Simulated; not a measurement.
# 4 CH3CH2OH in a periodic box: molecular dynamics

Aim: see how the packed molecules move, order and perhaps react. The start is relaxed first. Runs: 20 steps of 0.75 fs under a Langevin thermostat at 1000 K; 20 steps of 0.75 fs under a Langevin thermostat at 1000 K. The molecules were packed at random to 0.717 g/cm³.

Program: an electronic-structure code. Level of theory: DFT r2SCAN+D3(BJ), plane waves, PAW, scalar-relativistic, no spin polarisation. These are calculated values, not measurements.

## (1) The starting structure

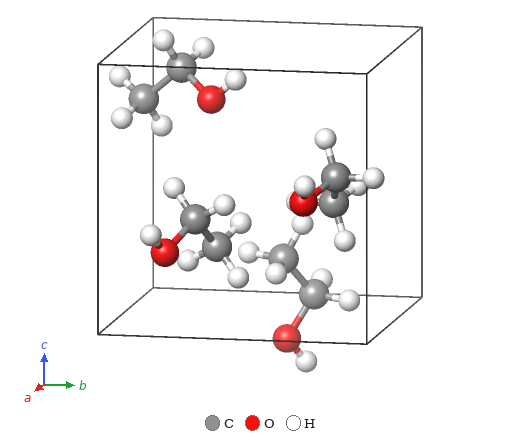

Start, viewed slightly off an axis; carbon grey, oxygen red, hydrogen white. Each atom of the cell is drawn once.

Its coordinates follow in the input file.

## (2) Relaxing the start

input.yaml

```yaml
crystal:
  lattice:
    - [7.529072, 0.0, 0.0]
    - [0.0, 7.529072, 0.0]
    - [0.0, 0.0, 7.529072]
  atoms:
    - { symbol: C, position: [0.4602787, 0.5636383, 0.1912611] }
    - { symbol: C, position: [0.3576719, 0.656226, 0.0455724] }
    - { symbol: O, position: [0.3922041, 0.5622442, -0.1153291] }
    - { symbol: H, position: [0.3267324, 0.6208806, -0.2097682] }
    - { symbol: H, position: [0.214999, 0.6559583, 0.0765869] }
    - { symbol: H, position: [0.400191, 0.7954894, 0.0348328] }
    - { symbol: H, position: [0.4392119, 0.6297694, 0.318816] }
    - { symbol: H, position: [0.4170561, 0.4256769, 0.2024434] }
    - { symbol: H, position: [0.6020284, 0.5650425, 0.1607388] }
    - { symbol: C, position: [-0.0694134, 0.847456, 0.4898991] }
    - { symbol: C, position: [0.084898, 0.8871953, 0.6121064] }
    - { symbol: O, position: [0.2360973, 0.7968352, 0.542191] }
    - { symbol: H, position: [0.3359905, 0.8216503, 0.6199669] }
    - { symbol: H, position: [0.1083667, 1.0311702, 0.6182681] }
    - { symbol: H, position: [0.054834, 0.8415941, 0.7475102] }
    - { symbol: H, position: [-0.1900971, 0.9133609, 0.5365825] }
    - { symbol: H, position: [-0.0397276, 0.8938547, 0.355763] }
    - { symbol: H, position: [-0.0931969, 0.7045034, 0.4848518] }
    - { symbol: C, position: [0.889102, 0.4038234, 0.3042737] }
    - { symbol: C, position: [1.0374691, 0.3534162, 0.4298609] }
    - { symbol: O, position: [1.171463, 0.2681308, 0.3264862] }
    - { symbol: H, position: [1.2674281, 0.2352471, 0.4061912] }
    - { symbol: H, position: [1.0902696, 0.4725613, 0.4956946] }
    - { symbol: H, position: [0.9871357, 0.2642069, 0.5339079] }
    - { symbol: H, position: [0.7816038, 0.47017, 0.3758951] }
    - { symbol: H, position: [0.9391289, 0.4932998, 0.2017169] }
    - { symbol: H, position: [0.8361174, 0.2851925, 0.2398849] }
    - { symbol: C, position: [0.5531314, 0.062939, 0.7815734] }
    - { symbol: C, position: [0.5951628, 0.2118299, 0.9095996] }
    - { symbol: O, position: [0.6929261, 0.342396, 0.8131156] }
    - { symbol: H, position: [0.7205333, 0.4386724, 0.8944312] }
    - { symbol: H, position: [0.4717025, 0.2682497, 0.9633758] }
    - { symbol: H, position: [0.6730359, 0.1609053, 1.0221161] }
    - { symbol: H, position: [0.4778201, -0.0420126, 0.8479113] }
    - { symbol: H, position: [0.4748461, 0.113584, 0.670519] }
    - { symbol: H, position: [0.6759407, 0.0063669, 0.7291897] }
basis:
  ecutwfc: 500.0
kpoints:
  mp_grid: { grid: [1, 1, 1] }
hamiltonian:
  xc: r2scan
  dispersion: d3bj
scf:
  occupations: { method: fermi_dirac, width: 0.02 }
  lower_state_search: "off"
relax:
  f_tol: 0.3
  max_steps: 15
  adjacent_minimum: "off"
```

Launch:

```bash
$ dft run input.yaml --threads 1 --pin off --max-ram 3072MiB --backend cpu --events-out ev --progress --plain --runs-dir out
```

What it wrote, shortened:

```text
Warning: the engine holds no damping parameters fitted to this dispersion correction and functional, so the run takes those fitted to r2scan beside the three-body term, which d3bj leaves out (hamiltonian.dispersion, under Limitations)
Warning: RAYON_NUM_THREADS=1 ignored (pool sized by the plan → 1); use --threads N
[...]
Pseudopotentials: kind: paw
Pseudopotential: C, paw, valence charge 4, recommended cutoff 500 eV (meta_gga), C.paw
Pseudopotential: O, paw, valence charge 6, recommended cutoff 500 eV (meta_gga), O.paw
Pseudopotential: H, paw, valence charge 1, recommended cutoff 500 eV (meta_gga), H.paw
Functional definition: r2SCAN
[...]
Crystal: 36 atoms, lattice volume = 426.800 Å³
Basis set: ecut = 500 eV, 10827 PW (Γ), exchange–correlation on 240×240×240 points (64 copies of the dense FFT grid, shifted against one another)
Bands: 76, of which v1, the nominal top of the filled ones, is band 40 counted from 1 (39 counted from 0)
Symmetry: 1 space group operations
Space group: P1 (ITA 1), of the structure as read, at distance tolerance 7.5e-5 Å
k-points: 1
[...]
SCF iter   1: F=-4672.987914 eV  HF=-4673.670175 eV  |F-HF|=6.82e-1  |Δ(HF+E_count)|=         —  Δρ=5.86e-3  dr2=1.64e-1  dr2_τ=2.29e0  ethr=1.77e-3  ⟨swp⟩=6.0  Hψ=364  notcnv=0  defer=10
[...]
relax step   1: F+E_penalty+E_count = -4673.06470464 eV  Δ(F+E_penalty+E_count) = +0.000e0 eV  max|allowed force component| = 6.535e-1 eV/Å  Δτ_max = 0.0000 Å  (7 SCF iters, dr2 threshold 1.00e-4 eV, accepted)
[...]
relax step   2: F+E_penalty+E_count = -4673.27178169 eV  Δ(F+E_penalty+E_count) = -2.071e-1 eV  max|allowed force component| = 5.784e-1 eV/Å  Δτ_max = 0.1904 Å  (9 SCF iters, accepted)
[...]
relax step   3: F+E_penalty+E_count = -4673.37411915 eV  Δ(F+E_penalty+E_count) = -1.023e-1 eV  max|allowed force component| = 8.358e-1 eV/Å  Δτ_max = 0.1946 Å  (9 SCF iters, accepted)
[...]
```

## (3) The output, continued: start relaxed

The log, continued:

```text
relax step   4: F+E_penalty+E_count = -4673.45448338 eV  Δ(F+E_penalty+E_count) = -8.036e-2 eV  max|allowed force component| = 6.756e-1 eV/Å  Δτ_max = 0.1865 Å  (6 SCF iters, dr2 threshold 1.00e-4 eV, accepted)
automatic band count: iteration 1 solves 46 bands in place of 76: the levels show a gap, and the empty bands left out lie too high to hold charge; the band table lists the bands solved (type scf.n_extra_bands for more)
preconditioner: auto → Resta (q_TF=auto, 2.064 Å⁻¹)  ε∞=2.6  [insulator: Δε(μ)=5.422 eV  Ē_g=12.109 eV  σ=0.020 eV  W_gap=1.00  n_scr=80 (ndim 8)  ℏωp=15.3 eV  f_vac=0.343  D(μ)=0.00/eV (n_scr^D=0)  ε∞_Penn≈2.6]
relax step   5: F+E_penalty+E_count = -4673.52680538 eV  Δ(F+E_penalty+E_count) = -7.232e-2 eV  max|allowed force component| = 4.615e-1 eV/Å  Δτ_max = 0.1948 Å  (6 SCF iters, dr2 threshold 1.00e-4 eV, accepted)
automatic band count: iteration 1 solves 46 bands in place of 76: the levels show a gap, and the empty bands left out lie too high to hold charge; the band table lists the bands solved (type scf.n_extra_bands for more)
preconditioner: auto → Resta (q_TF=auto, 2.064 Å⁻¹)  ε∞=2.6  [insulator: Δε(μ)=5.463 eV  Ē_g=12.143 eV  σ=0.020 eV  W_gap=1.00  n_scr=80 (ndim 8)  ℏωp=15.3 eV  f_vac=0.345  D(μ)=0.00/eV (n_scr^D=0)  ε∞_Penn≈2.6]
relax step   6: F+E_penalty+E_count = -4673.58932282 eV  Δ(F+E_penalty+E_count) = -6.252e-2 eV  max|allowed force component| = 2.323e-1 eV/Å  Δτ_max = 0.1936 Å  (7 SCF iters, dr2 threshold 9.94e-5 eV, accepted)
automatic band count: iteration 1 solves 46 bands in place of 76: the levels show a gap, and the empty bands left out lie too high to hold charge; the band table lists the bands solved (type scf.n_extra_bands for more)
preconditioner: auto → Resta (q_TF=auto, 2.064 Å⁻¹)  ε∞=2.6  [insulator: Δε(μ)=5.409 eV  Ē_g=12.157 eV  σ=0.020 eV  W_gap=1.00  n_scr=80 (ndim 8)  ℏωp=15.3 eV  f_vac=0.344  D(μ)=0.00/eV (n_scr^D=0)  ε∞_Penn≈2.6]
relax step   7: F+E_penalty+E_count = -4673.58932335 eV  Δ(F+E_penalty+E_count) = -5.295e-7 eV  max|allowed force component| = 2.326e-1 eV/Å  Δτ_max = 0.0000 Å  (4 SCF iters, accepted)
automatic band count: iteration 1 solves 46 bands in place of 76: the levels show a gap, and the empty bands left out lie too high to hold charge; the band table lists the bands solved (type scf.n_extra_bands for more)
preconditioner: auto → Resta (q_TF=auto, 2.064 Å⁻¹)  ε∞=2.6  [insulator: Δε(μ)=5.442 eV  Ē_g=12.147 eV  σ=0.020 eV  W_gap=1.00  n_scr=80 (ndim 8)  ℏωp=15.3 eV  f_vac=0.346  D(μ)=0.00/eV (n_scr^D=0)  ε∞_Penn≈2.6]
relax step   8: F+E_penalty+E_count = -4673.64139100 eV  Δ(F+E_penalty+E_count) = -5.207e-2 eV  max|allowed force component| = 2.080e-1 eV/Å  Δτ_max = 0.1946 Å  (9 SCF iters, accepted)
automatic band count: iteration 1 solves 46 bands in place of 76: the levels show a gap, and the empty bands left out lie too high to hold charge; the band table lists the bands solved (type scf.n_extra_bands for more)
preconditioner: auto → Resta (q_TF=auto, 2.064 Å⁻¹)  ε∞=2.6  [insulator: Δε(μ)=5.374 eV  Ē_g=12.134 eV  σ=0.020 eV  W_gap=1.00  n_scr=80 (ndim 8)  ℏωp=15.3 eV  f_vac=0.347  D(μ)=0.00/eV (n_scr^D=0)  ε∞_Penn≈2.6]
relax step   9: F+E_penalty+E_count = -4673.68547072 eV  Δ(F+E_penalty+E_count) = -4.408e-2 eV  max|allowed force component| = 1.511e-1 eV/Å  Δτ_max = 0.1920 Å  (9 SCF iters, accepted)
preconditioner: auto → Resta (q_TF=auto, 2.064 Å⁻¹)  ε∞=2.0  [insulator: Δε(μ)=5.269 eV  Ē_g=15.329 eV  σ=0.020 eV  W_gap=1.00  n_scr=80 (ndim 8)  ℏωp=15.3 eV  f_vac=0.347  D(μ)=0.00/eV (n_scr^D=0)  ε∞_Penn≈2.0]
Free energy (F): -4673.685471 eV
Harris-Foulkes:  -4673.685471 eV  (|F-HF|=4.33e-8)
Internal energy: -4673.685471 eV  (E = F + TS)
E sigma→0 (E₀):  -4673.685471 eV
Fermi energy:    -0.070599 eV
--- Per-component energies (eV) ---
  E_band       = -772.982564
  E_kinetic    = 1771.177189
  E_local      = -6248.472276  (includes V_loc(G=0)·N_el)
  E_nonlocal   = 444.923183
  E_hartree    = 2330.384277
  E_xc         = -887.705728
  E_vxc        = -1256.999193  (∫ρ·V_xc dr)
  E_paw        = -1462.689182  (= ΣΔE_a)
  E_vpaw       = -222.458300  (= ΣTr[D̂ρ^β])
  E_aug_tail   = -0.007593  (compensation charges beyond the density's cutoff)
  E_vtau       = 78.085714  (kinetic-family band-sum trace: ∫τ·v_τ [+ j·A + Jᵃ·Aᵃ] dr)
  E_ewald      = -620.392715
  E_disp       = -0.576672  (pairwise vdW)
  E_core_change = -0.325954  (= ΣΔE_core)
  E_smearing   = -0.000000  (= −TS)
  E_closure    = 0.000000  (closes the sum)
  Σ components = -4673.685471   (vs F -4673.685471, Δ=0.00e0)
--- Forces (eV/Å), atoms counted from 1 ---
  atom   1  C      0.03009914    -0.01097911     0.00503344
  atom   2  C     -0.01017914     0.00436205    -0.00671940
  atom   3  O     -0.05115729     0.00101164     0.05393412
  atom   4  H     -0.00180597     0.04369587    -0.03828108
  atom   5  H      0.03515603    -0.00108894     0.00469222
  atom   6  H     -0.00097265    -0.03505215    -0.00679845
  atom   7  H      0.01377650    -0.02088086    -0.02293627
  atom   8  H      0.01360528     0.05174304    -0.00526170
  atom   9  H     -0.04368514    -0.00957427     0.01275361
  atom  10  C      0.00241958    -0.00086556    -0.00351938
  atom  11  C     -0.03702202     0.00497962    -0.00845169
  atom  12  O      0.15110265     0.12711828     0.07895721
  atom  13  H     -0.13185406    -0.10729420    -0.07165134
  atom  14  H     -0.00178490    -0.00700834     0.00910089
  atom  15  H      0.00097412    -0.01388803    -0.00806714
  atom  16  H     -0.00054390    -0.00498598    -0.00669187
  atom  17  H      0.00344005    -0.00131678    -0.00119273
[...]
  atom  18  H      0.00190253     0.00345954     0.00323142
  atom  19  C      0.02479772    -0.02617176    -0.00197312
  atom  20  C     -0.02144949     0.01773292    -0.02189373
  atom  21  O      0.14727270     0.02177708     0.10679913
  atom  22  H     -0.12304289     0.00728297    -0.08935831
  atom  23  H     -0.00981233    -0.02324148    -0.01172168
  atom  24  H      0.00412579     0.02054512    -0.01710333
  atom  25  H      0.00280515    -0.01359858    -0.00820924
  atom  26  H     -0.00303436    -0.03125880     0.02284296
  atom  27  H      0.01798286     0.02322559     0.01789730
  atom  28  C      0.02570699     0.00400521     0.07745775
  atom  29  C      0.00054781     0.04345174    -0.07519611
  atom  30  O     -0.12417439     0.02183728     0.02892917
  atom  31  H      0.03162849    -0.12522545    -0.00281571
  atom  32  H      0.04617456    -0.05113216     0.00285449
  atom  33  H     -0.02361237    -0.00543845     0.01001380
  atom  34  H      0.07119671     0.03448890    -0.03055285
  atom  35  H      0.02232374    -0.00253890     0.00342542
  atom  36  H     -0.06293900     0.06086700     0.00046825
  max |Σ_I F_I| component: 4.40e-5 eV/Å
--- Relaxed structure (9 steps of the walk, 9 accepted, 0 SCFs on fresh bases) ---
  F+E_penalty+E_count = -4673.68547072 eV   max|allowed force component| = 1.511e-1 eV/Å
  atoms:
    - { symbol: C, position: [0.46352170728708275, 0.5989819275223868, 0.19998348079084613] }
    - { symbol: C, position: [0.3356445978425281, 0.6568575103631098, 0.05683216438779345] }
    - { symbol: O, position: [0.4059252113387384, 0.6043625280929086, -0.11139216707680502] }
    - { symbol: H, position: [0.3238414098277533, 0.639546081361368, -0.20446319750232197] }
    - { symbol: H, position: [0.2051477043866703, 0.5954420548020555, 0.07755849152075749] }
    - { symbol: H, position: [0.3177746323711093, 0.8016848393184576, 0.06073138126851358] }
    - { symbol: H, position: [0.41503920964319996, 0.6406246475534382, 0.3298758973547959] }
    - { symbol: H, position: [0.47709365358138556, 0.4545738920823202, 0.19946410822434993] }
    - { symbol: H, position: [0.5945061837573283, 0.6574415163886544, 0.17757706582760382] }
    - { symbol: C, position: [-0.04306307553588758, 0.8569892030566798, 0.48439775215960507] }
    - { symbol: C, position: [0.09337985283558614, 0.8934058211094614, 0.6266098020898859] }
    - { symbol: O, position: [0.24275825670795514, 0.775496631997001, 0.603585538991195] }
    - { symbol: H, position: [0.34888495699748034, 0.8457899180271164, 0.6194358382043191] }
    - { symbol: H, position: [0.13922781074141094, 1.0305549534017493, 0.617567857723306] }
    - { symbol: H, position: [0.03725158652923257, 0.8728406661724721, 0.7593639006667753] }
    - { symbol: H, position: [-0.15505336405311593, 0.9475520367181722, 0.499098622761121] }
    - { symbol: H, position: [0.015040977297444844, 0.8773923438790378, 0.353329503964378] }
    - { symbol: H, position: [-0.09246646796846339, 0.721281111495544, 0.49392287198949] }
    - { symbol: C, position: [0.9021005193657733, 0.360688372780449, 0.3046056504142857] }
    - { symbol: C, position: [1.0611339754125093, 0.3492966425741114, 0.42629844518460197] }
    - { symbol: O, position: [1.1902300299068227, 0.235016791149627, 0.3450617848754817] }
    - { symbol: H, position: [1.3010618296835823, 0.25165942098581456, 0.4069402258382661] }
    - { symbol: H, position: [1.1185176399551349, 0.48103300873520355, 0.44891297749455344] }
    - { symbol: H, position: [1.0206370786433479, 0.29591851508802586, 0.5559069910443603] }
    - { symbol: H, position: [0.7962281160190785, 0.43632921886895604, 0.36808462425446675] }
    - { symbol: H, position: [0.9360672638182498, 0.42470787526994785, 0.1790919435686533] }
    - { symbol: H, position: [0.8515280658929518, 0.2280919800336117, 0.27499829530090675] }
    - { symbol: C, position: [0.559614529527149, 0.04155657376744363, 0.7810758246744981] }
    - { symbol: C, position: [0.553490183622717, 0.2101807931645863, 0.8908774273365434] }
    - { symbol: O, position: [0.6563441123296639, 0.3450284810523148, 0.8079948013924734] }
    - { symbol: H, position: [0.5952709571612269, 0.45602989591949783, 0.8335243479222811] }
    - { symbol: H, position: [0.41599420860707487, 0.2554464250583052, 0.906406420841439] }
    - { symbol: H, position: [0.6056078860660637, 0.182143012178192, 1.0244282945075807] }
    - { symbol: H, position: [0.4801736720123494, -0.06199312865243136, 0.8445182942872577] }
    - { symbol: H, position: [0.5092340182320042, 0.06799930094577863, 0.6470457148983833] }
    - { symbol: H, position: [0.695252570156864, -0.008426562261364741, 0.7687852228183591] }
```

Run time: 5.3 min. Hardware: 1 thread of Arm Neoverse V2, shared host; peak memory 1.4 GiB.

Relaxation path:

| step | energy from step 1 (eV/cell) | largest force component (eV/Å) |
| --- | --- | --- |
| 1 | 0.0000 | 0.6535 |
| 2 | -0.2071 | 0.5784 |
| 3 | -0.3094 | 0.8358 |
| 4 | -0.3898 | 0.6756 |
| 5 | -0.4621 | 0.4615 |
| 6 | -0.5246 | 0.2323 |
| 7 | -0.5246 | 0.2326 |
| 8 | -0.5767 | 0.2080 |
| 9 | -0.6208 | 0.1511 |

Step 1 is the start. Step 7 solves the same geometry again.

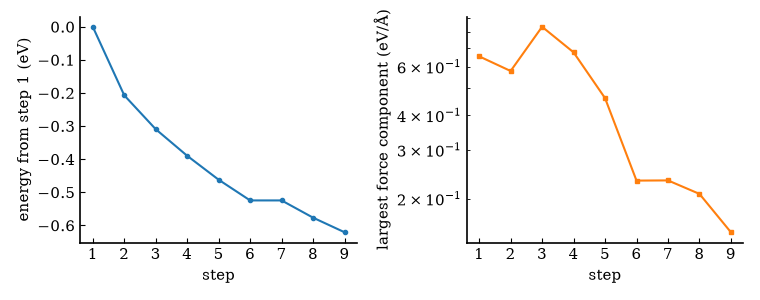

How energy and force went from step to step.

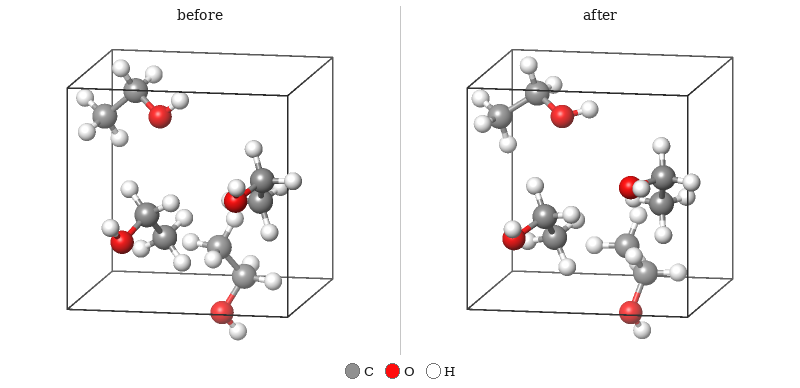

Before and after, at one scale. Each atom of the cell is drawn once.

The atom that moved most is H31, by 1.06 Å.

## (4) Run 1

20 steps of 0.75 fs under a Langevin thermostat at 1000 K, from the relaxed start. H is given a mass of 2.014 u.

input.yaml

```yaml
crystal:
  lattice:
    - [7.529072, 0.0, 0.0]
    - [0.0, 7.529072, 0.0]
    - [0.0, 0.0, 7.529072]
  atoms:
    - { symbol: C, position: [0.46352171, 0.59898193, 0.19998348] }
    - { symbol: C, position: [0.3356446, 0.65685751, 0.05683216] }
    - { symbol: O, position: [0.40592521, 0.60436253, -0.11139217] }
    - { symbol: H, position: [0.32384141, 0.63954608, -0.2044632] }
    - { symbol: H, position: [0.2051477, 0.59544205, 0.07755849] }
    - { symbol: H, position: [0.31777463, 0.80168484, 0.06073138] }
    - { symbol: H, position: [0.41503921, 0.64062465, 0.3298759] }
    - { symbol: H, position: [0.47709365, 0.45457389, 0.19946411] }
    - { symbol: H, position: [0.59450618, 0.65744152, 0.17757707] }
    - { symbol: C, position: [-0.04306308, 0.8569892, 0.48439775] }
    - { symbol: C, position: [0.09337985, 0.89340582, 0.6266098] }
    - { symbol: O, position: [0.24275826, 0.77549663, 0.60358554] }
    - { symbol: H, position: [0.34888496, 0.84578992, 0.61943584] }
    - { symbol: H, position: [0.13922781, 1.03055495, 0.61756786] }
    - { symbol: H, position: [0.03725159, 0.87284067, 0.7593639] }
    - { symbol: H, position: [-0.15505336, 0.94755204, 0.49909862] }
    - { symbol: H, position: [0.01504098, 0.87739234, 0.3533295] }
    - { symbol: H, position: [-0.09246647, 0.72128111, 0.49392287] }
    - { symbol: C, position: [0.90210052, 0.36068837, 0.30460565] }
    - { symbol: C, position: [1.06113398, 0.34929664, 0.42629845] }
    - { symbol: O, position: [1.19023003, 0.23501679, 0.34506178] }
    - { symbol: H, position: [1.30106183, 0.25165942, 0.40694023] }
    - { symbol: H, position: [1.11851764, 0.48103301, 0.44891298] }
    - { symbol: H, position: [1.02063708, 0.29591852, 0.55590699] }
    - { symbol: H, position: [0.79622812, 0.43632922, 0.36808462] }
    - { symbol: H, position: [0.93606726, 0.42470788, 0.17909194] }
    - { symbol: H, position: [0.85152807, 0.22809198, 0.2749983] }
    - { symbol: C, position: [0.55961453, 0.04155657, 0.78107582] }
    - { symbol: C, position: [0.55349018, 0.21018079, 0.89087743] }
    - { symbol: O, position: [0.65634411, 0.34502848, 0.8079948] }
    - { symbol: H, position: [0.59527096, 0.4560299, 0.83352435] }
    - { symbol: H, position: [0.41599421, 0.25544643, 0.90640642] }
    - { symbol: H, position: [0.60560789, 0.18214301, 1.02442829] }
    - { symbol: H, position: [0.48017367, -0.06199313, 0.84451829] }
    - { symbol: H, position: [0.50923402, 0.0679993, 0.64704571] }
    - { symbol: H, position: [0.69525257, -0.00842656, 0.76878522] }
basis:
  ecutwfc: 500.0
kpoints:
  mp_grid: { grid: [1, 1, 1] }
hamiltonian:
  xc: r2scan
  dispersion: d3bj
scf:
  occupations: { method: fermi_dirac, width: 0.02 }
  lower_state_search: "off"
md:
  timestep: 0.75
  n_steps: 20
  ensemble: nvt_langevin
  temperature: 1000.0
  initial_velocities: maxwell_boltzmann
  seed: 598935
  friction: 0.02
  masses: [{ species: H, mass: 2.014 }]
```

Launch:

```bash
$ dft run input.yaml --threads 1 --pin off --max-ram 3072MiB --backend cpu --events-out ev --progress --plain --runs-dir out
```

What it wrote, shortened:

```text
Warning: md: disabling space-group detection — thermal motion breaks the input geometry's symmetry, so no spatial operation reduces the k-mesh or symmetrises the density; time reversal is kept, so that k and −k are solved as one point where they differ and the mesh holds both, and exact [...]
Warning: the engine holds no damping parameters fitted to this dispersion correction and functional, so the run takes those fitted to r2scan beside the three-body term, which d3bj leaves out (hamiltonian.dispersion, under Limitations)
Warning: RAYON_NUM_THREADS=1 ignored (pool sized by the plan → 1); use --threads N
[...]
Pseudopotentials: kind: paw
[...]
Bands: 76, of which v1, the nominal top of the filled ones, is band 40 counted from 1 (39 counted from 0)
Symmetry: 1 space group operations
k-points: 1
[...]
SCF iter   1: F=-4673.605751 eV  HF=-4674.284608 eV  |F-HF|=6.79e-1  |Δ(HF+E_count)|=         —  Δρ=5.97e-3  dr2=1.67e-1  dr2_τ=2.29e0  ethr=1.77e-3  ⟨swp⟩=6.0  Hψ=363  notcnv=0  defer=10
[...]
md step     0: t =     0.00 fs  T =   972.2 K  F+E_penalty+E_count = -4673.68547070 eV  E_kin = 4.524100 eV  (9 SCF iters)
[...]
md step     1: t =     0.75 fs  T =   978.9 K  F+E_penalty+E_count = -4673.53989716 eV  E_kin = 4.555327 eV  (8 SCF iters)
[...]
md step     2: t =     1.50 fs  T =   939.0 K  F+E_penalty+E_count = -4673.16276752 eV  E_kin = 4.369356 eV  (8 SCF iters)
[...]
```

## (5) More of the same log: dynamics from the start

Output, continued, shortened:

```text
[...]
md step     3: t =     2.25 fs  T =   821.2 K  F+E_penalty+E_count = -4672.66113365 eV  E_kin = 3.821175 eV  (8 SCF iters)
[...]
md step     7: t =     5.25 fs  T =   638.5 K  F+E_penalty+E_count = -4671.46395343 eV  E_kin = 2.970997 eV  (7 SCF iters)
[...]
md step    11: t =     8.25 fs  T =   634.0 K  F+E_penalty+E_count = -4671.41209264 eV  E_kin = 2.950098 eV  (7 SCF iters)
[...]
  atom   3  O     -0.56939494     0.36383151     2.58854531
  atom   4  H     -0.49353445    -0.00763423    -0.57391946
  atom   5  H      0.27947084     0.62749848    -0.77689832
  atom   6  H      0.94036022    -0.64866803     0.78075870
  atom   7  H      0.50592273     0.16446890     0.26117435
  atom   8  H     -0.04014417     0.16338816    -0.28501011
[...]
--- MD trajectory: 20 steps, t = 0.0 → 15.0 fs ---
  final state: T = 838.5 K   F+E_penalty+E_count = -4671.90417948 eV   E_kin = 3.901686 eV
```

It took 12 min on 1 thread of Arm Neoverse V2, shared host; peak memory 1.4 GiB.

(Part 1 of 3 ends here.)
